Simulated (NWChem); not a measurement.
Run report: AlH2OF, property calculation (part 1 of 4)

System: AlH2OF.
Method: M08-SO/jorge-DZP-DKH, RKS, ZORA (NWChem 7.3.0).

The run did not end well. The geometry comes from this level: GFN2-xTB.

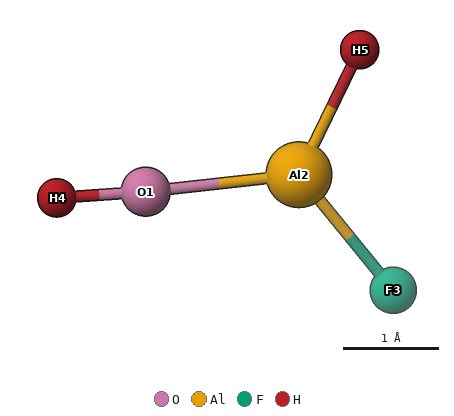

Figure 1. The structure as given in the input (ball-and-stick view, seen at a tilt; atoms are numbered from 1 in the order of the input). Sticks mark near contacts. Bond lengths as drawn: Al–F 1.65 Å, Al–H 1.49 Å, Al–O 1.63 Å and H–O 0.95 Å.

### The input
```
start work
title "AlFH2O M08-SO"
memory stack 880 mb heap 220 mb global 1100 mb

geometry noautoz
  O     -1.021720     0.325810    -0.327270
  Al     0.472970    -0.139110     0.144100
  F      0.778780    -1.566900     0.912060
  H     -1.871140     0.628670    -0.614330
  H      1.641100     0.751530    -0.114560
end

basis spherical bse
  * library jorge-DZP-DKH
end

relativistic
  zora on
end

dft
  xc m08-so
  grid fine
  convergence energy 1e-05 nodiis
  maxiter 50
  mulliken
end

property
  electrondensity
  efield
end

task dft property
```

Launch command:
```bash
nwchem work.nw > work.out
```

### Output
```
Northwest Computational Chemistry Package (NWChem) 7.3.0
             --------------------------------------------------------

           Job information
           ---------------

    nwchem branch   = 7.3.0
    use scalapack   = T
    input           = work.nw
    prefix          = work.
    data base       = ./work.db
    status          = startup
    nproc           =        1

           Memory information
           ------------------

    heap     =     28835836 doubles =      220.0 Mbytes
    stack    =    115343361 doubles =      880.0 Mbytes
    global   =    144179200 doubles =     1100.0 Mbytes (distinct from heap & stack)
    total    =    288358397 doubles =     2200.0 Mbytes
    verify   = yes
    hardfail = no

           Directory information
           ---------------------

  0 permanent = .
  0 scratch   = .

                                NWChem Input Module
                                -------------------

                                   AlFH2O M08-SO
                                   -------------

 Scaling coordinates for geometry "geometry" by  1.889725989
 (inverse scale =  0.529177249)

 C1  symmetry detected

                             Geometry "geometry" -> ""
                             -------------------------

 Output coordinates in angstroms (scale by  1.889725989 to convert to a.u.)

  No.       Tag          Charge          X              Y              Z
 ---- ---------------- ---------- -------------- -------------- --------------
    1 O                    8.0000    -0.37039559     1.41750365     0.00006712
    2 Al                  13.0000     0.40459328    -0.02188182    -0.00038070
    3 F                    9.0000    -0.37873757    -1.47386638     0.00009399
    4 H                    1.0000    -0.78355302     2.26893929     0.00056248
    5 H                    1.0000     1.89564327    -0.05970747     0.00300377

      Atomic Mass
      -----------

      O                 15.994910
      Al                26.981540
      F                 18.998400
      H                  1.007825

 Effective nuclear repulsion energy (a.u.)     100.8790964474

            Nuclear Dipole moment (a.u.)
            ----------------------------
        X                 Y               Z
 ---------------- ---------------- ----------------
    -0.0000000000     0.0000000000    -0.0000000000

            XYZ format geometry
            -------------------
     5
 geometry
 O                    -0.37039559     1.41750365     0.00006712
 Al                    0.40459328    -0.02188182    -0.00038070
 F                    -0.37873757    -1.47386638     0.00009399
 H                    -0.78355302     2.26893929     0.00056248
 H                     1.89564327    -0.05970747     0.00300377

 ==============================================================================
                                internuclear distances
 ------------------------------------------------------------------------------
       center one      |      center two      | atomic units |  angstroms
 ------------------------------------------------------------------------------
    2 Al               |   1 O                |     3.08925  |     1.63476
    3 F                |   2 Al               |     3.11769  |     1.64981
    4 H                |   1 O                |     1.78841  |     0.94638
    5 H                |   2 Al               |     2.81859  |     1.49153
 ------------------------------------------------------------------------------
                         number of included internuclear distances:          4
 ==============================================================================

 ==============================================================================
                                 internuclear angles
 ------------------------------------------------------------------------------
        center 1       |       center 2       |       center 3       |  degrees
 ------------------------------------------------------------------------------
    2 Al               |   1 O                |   4 H                |   177.59
    1 O                |   2 Al               |   3 F                |   123.35
    1 O                |   2 Al               |   5 H                |   119.75
    3 F                |   2 Al               |   5 H                |   116.89
 ------------------------------------------------------------------------------
                            number of included internuclear angles:          4
 ==============================================================================

 Summary of "ao basis" -> "" (spherical)
 ------------------------------------------------------------------------------
       Tag                 Description            Shells   Functions and Types
 ---------------- ------------------------------  ------  ---------------------
 *                       jorge-DZP-DKH                on all atoms

                              NWChem Property Module
                              ----------------------

                                   AlFH2O M08-SO

  itol2e modified to match energy
  convergence criterion.

                                 NWChem DFT Module
                                 -----------------

                                   AlFH2O M08-SO

                      Basis "ao basis" -> "ao basis" (spherical)
                      -----
  [basis functions not shown]

 Summary of "ao basis" -> "ao basis" (spherical)
 ------------------------------------------------------------------------------
       Tag                 Description            Shells   Functions and Types
 ---------------- ------------------------------  ------  ---------------------
 O                       jorge-DZP-DKH               7       15   4s2p1d
 Al                      jorge-DZP-DKH              12       24   7s4p1d
 F                       jorge-DZP-DKH               7       15   4s2p1d
 H                       jorge-DZP-DKH               3        5   2s1p

 Summary of "ao basis" -> "ao basis" (spherical)
 ------------------------------------------------------------------------------
       Tag                 Description            Shells   Functions and Types
 ---------------- ------------------------------  ------  ---------------------
 O                       jorge-DZP-DKH               7       15   4s2p1d
 Al                      jorge-DZP-DKH              12       24   7s4p1d
 F                       jorge-DZP-DKH               7       15   4s2p1d
 H                       jorge-DZP-DKH               3        5   2s1p

  Caching 1-el integrals
  itol2e modified to match energy
  convergence criterion.

            General Information
            -------------------
          SCF calculation type: DFT
          Wavefunction type:  closed shell.
          No. of atoms     :     5
          No. of electrons :    32
           Alpha electrons :    16
            Beta electrons :    16
          Charge           :     0
          Spin multiplicity:     1
          Use of symmetry is: off; symmetry adaption is: off
          Maximum number of iterations:  50
          AO basis - number of functions:    64
                     number of shells:    32
          Convergence on energy requested:  1.00D-07
          Convergence on density requested:  1.00D-05
          Convergence on gradient requested:  5.00D-04

              XC Information
              --------------
                       M08-SO Method XC Functional
                     Hartree-Fock (Exact) Exchange  0.568
                        M08-SO gradient correction  1.000
                      M08-SO Correlation Potential  1.000

             Grid Information
             ----------------
          Grid used for XC integration:  fine
          Radial quadrature: Mura-Knowles
          Angular quadrature: Lebedev.
          Tag              B.-S. Rad. Rad. Pts. Rad. Cut. Ang. Pts.
          ---              ---------- --------- --------- ---------
          O                   0.60       70           9.0       590
          Al                  1.25      123          10.0       770
          F                   0.50       70          11.0       590
          H                   0.35       60          11.0       590
          Grid pruning is: on
          Number of quadrature shells:   383
          Spatial weights used:  Erf1

          Convergence Information
          -----------------------
          Convergence aids based upon iterative change in
          total energy or number of iterations.
          Levelshifting, if invoked, occurs when the
          HOMO/LUMO gap drops below (HL_TOL):  1.00D-02
          DIIS, if invoked, will attempt to extrapolate
          using up to (NFOCK): 10 stored Fock matrices.

                    Damping( 0%)  Levelshifting(0.5)       DIIS
                  --------------- ------------------- ---------------
          dE  on:    start            ASAP                 N/A
          dE off:    2 iters         50 iters              N/A

      Screening Tolerance Information
      -------------------------------
          Density screening/tol_rho:  1.00D-11
          AO Gaussian exp screening on grid/accAOfunc:  16
          CD Gaussian exp screening on grid/accCDfunc:  20
          XC Gaussian exp screening on grid/accXCfunc:  20
          Schwarz screening/accCoul:  1.00D-08

 dft: using ZORA

      Superposition of Atomic Density Guess
      -------------------------------------

 Sum of atomic energies:        -416.98681982
          Performing ZORA calculations
          ----------------------------

 Read atomic ZORA corrections from ./work.zora_sf

 dft_zora_read: failed to open./work.zora_sf
       Generating atomic ZORA corrections
       ----------------------------------

 In dft_scf:: zora:Knucl= F

 Grid_pts file          = ./work.gridpts.0
 Record size in doubles =  12289        No. of grid_pts per rec  =   3070
 Max. records in memory =    107        Max. recs in file   = *********

 Wrote atomic ZORA corrections to ./work.zora_sf

      Superposition of Atomic Density Guess
      -------------------------------------

 Sum of atomic energies:        -416.98681982

      Non-variational initial energy
      ------------------------------

 Total energy =    -417.365497
 1-e energy   =    -779.837982
 2-e energy   =     261.593389
 HOMO         =      -0.463861
 LUMO         =      -0.004392

   Time after variat. SCF:      2.1

     ---------------------------------------------
      Total Density - Mulliken Population Analysis
     ---------------------------------------------

    Atom       Charge   Shell Charges
 -----------   ------   -------------------------------------------------------
    1 O    8     8.92   0.94  1.03  0.84  0.95  3.88  1.27  0.00
    2 Al  13    11.54   0.44  0.86  0.62  0.17  1.90  0.62  0.21  5.61  0.45  0.35  0.11  0.19
    3 F    9     9.72   0.95  1.02  0.90  1.08  4.29  1.48  0.00
    4 H    1     0.70   0.54  0.11  0.06
    5 H    1     1.12   0.69  0.41  0.01
   Time prior to 1st pass:      2.1

           Memory utilization after 1st SCF pass:
           Heap Space remaining (MW):        0.00                 168
          Stack Space remaining (MW):      115.33           115334628

   convergence    iter        energy       DeltaE   RMS-Dens  Diis-err    time
 ---------------- ----- ----------------- --------- --------- ---------  ------
 d= 0,ls=0.0          1   -419.4588863365 -5.20D+02  1.70D-02               2.7
 d= 0,ls=0.0          2   -419.4463482048  1.25D-02  1.73D-02               3.3
 d= 0,ls=0.0          3   -419.3947263352  5.16D-02  2.18D-02               4.0
 d= 0,ls=0.0          4   -419.2420255941  1.53D-01  2.68D-02               4.6
 d= 0,ls=0.0          5   -419.1409619189  1.01D-01  3.46D-02               5.3
 d= 0,ls=0.0          6   -418.6910000231  4.50D-01  4.19D-02               5.9
 d= 0,ls=0.0          7   -418.5532620658  1.38D-01  5.87D-02               6.6
 d= 0,ls=0.0          8   -416.9200384024  1.63D+00  8.44D-02               7.2
 d= 0,ls=0.0          9   -414.7318130508  2.19D+00  2.01D-01               7.9
 d= 0,ls=0.0         10   -399.3818105818  1.54D+01  2.72D-01               8.5
 d= 0,ls=0.0         11   -378.6286672612  2.08D+01  2.51D-01               9.2
 d= 0,ls=0.0         12   -383.3457392662 -4.72D+00  2.65D-01               9.8
 d= 0,ls=0.0         13   -361.0503423921  2.23D+01  3.09D-01              10.4
 d= 0,ls=0.0         14   -369.8455270354 -8.80D+00  3.03D-01              11.1
 d= 0,ls=0.0         15   -361.3389954596  8.51D+00  3.02D-01              11.7
 d= 0,ls=0.0         16   -369.5859153955 -8.25D+00  3.02D-01              12.3
 d= 0,ls=0.0         17   -361.3464407391  8.24D+00  3.02D-01              13.0
 d= 0,ls=0.0         18   -369.5749761871 -8.23D+00  3.02D-01              13.6
 d= 0,ls=0.0         19   -361.3472481473  8.23D+00  3.02D-01              14.3
 d= 0,ls=0.0         20   -369.5737809489 -8.23D+00  3.02D-01              14.9
 d= 0,ls=0.0         21   -361.3473540962  8.23D+00  3.02D-01              15.6
 d= 0,ls=0.0         22   -369.5736217278 -8.23D+00  3.02D-01              16.2
 d= 0,ls=0.0         23   -361.3473685988  8.23D+00  3.02D-01              16.8
 d= 0,ls=0.0         24   -369.5735998889 -8.23D+00  3.02D-01              17.5
 d= 0,ls=0.0         25   -361.3473705949  8.23D+00  3.02D-01              18.1
 d= 0,ls=0.0         26   -369.5735968822 -8.23D+00  3.02D-01              18.7
 d= 0,ls=0.0         27   -361.3473708699  8.23D+00  3.02D-01              19.3
 d= 0,ls=0.0         28   -369.5735964680 -8.23D+00  3.02D-01              20.0
 d= 0,ls=0.0         29   -361.3473709077  8.23D+00  3.02D-01              20.6
 d= 0,ls=0.0         30   -369.5735964109 -8.23D+00  3.02D-01              21.3
 d= 0,ls=0.0         31   -361.3473709130  8.23D+00  3.02D-01              21.9
 d= 0,ls=0.0         32   -369.5735964031 -8.23D+00  3.02D-01              22.5
 d= 0,ls=0.0         33   -361.3473709137  8.23D+00  3.02D-01              23.2
 d= 0,ls=0.0         34   -369.5735964020 -8.23D+00  3.02D-01              23.8
 d= 0,ls=0.0         35   -361.3473709138  8.23D+00  3.02D-01              24.4
 d= 0,ls=0.0         36   -369.5735964018 -8.23D+00  3.02D-01              25.0
 d= 0,ls=0.0         37   -361.3473709138  8.23D+00  3.02D-01              25.7
 d= 0,ls=0.0         38   -369.5735964018 -8.23D+00  3.02D-01              26.3
 d= 0,ls=0.0         39   -361.3473709138  8.23D+00  3.02D-01              26.9
 d= 0,ls=0.0         40   -369.5735964018 -8.23D+00  3.02D-01              27.6
 d= 0,ls=0.0         41   -361.3473709138  8.23D+00  3.02D-01              28.3
 d= 0,ls=0.0         42   -369.5735964018 -8.23D+00  3.02D-01              29.0
 d= 0,ls=0.0         43   -361.3473709138  8.23D+00  3.02D-01              29.6
 d= 0,ls=0.0         44   -369.5735964018 -8.23D+00  3.02D-01              30.2
 d= 0,ls=0.0         45   -361.3473709138  8.23D+00  3.02D-01              30.8
 d= 0,ls=0.0         46   -369.5735964018 -8.23D+00  3.02D-01              31.5
 d= 0,ls=0.0         47   -361.3473709138  8.23D+00  3.02D-01              32.1
 d= 0,ls=0.0         48   -369.5735964018 -8.23D+00  3.02D-01              32.7
 d= 0,ls=0.0         49   -361.3473709138  8.23D+00  3.02D-01              33.3
 d= 0,ls=0.0         50   -369.5735964018 -8.23D+00  3.02D-01              34.0
(nogshift,skip_gshiftAOev,done_Fji)=( 1,F,F)

      Calculation failed to converge
      ------------------------------

         Total DFT energy =     -369.573596401827
      One electron energy =     -772.159893345658
           Coulomb energy =      342.698951715313
    Exchange-Corr. energy =      -40.991751218914
 Nuclear repulsion energy =      100.879096447431

       Scaling correction =        0.330193318297

 Numeric. integr. density =       31.999999906940

     Total iterative time =     31.9s

                       DFT Final Molecular Orbital Analysis
                       ------------------------------------

 Vector    1  Occ=2.000000D+00  E=-5.721263D+01
              MO Center=  4.0D-01, -2.2D-02, -3.8D-04, r^2= 5.5D-03
   Bfn.  Coefficient  Atom+Function         Bfn.  Coefficient  Atom+Function
  ----- ------------  ---------------      ----- ------------  ---------------
    17      0.409952  2 Al s                 18      0.385298  2 Al s
    16      0.274759  2 Al s                 19      0.066516  2 Al s
```

Run time: the NWChem run behind this (5 atoms in its input) lasted 35 s of wall time on one thread of Intel Xeon Platinum 8488C (Sapphire Rapids). The host was shared with other jobs.
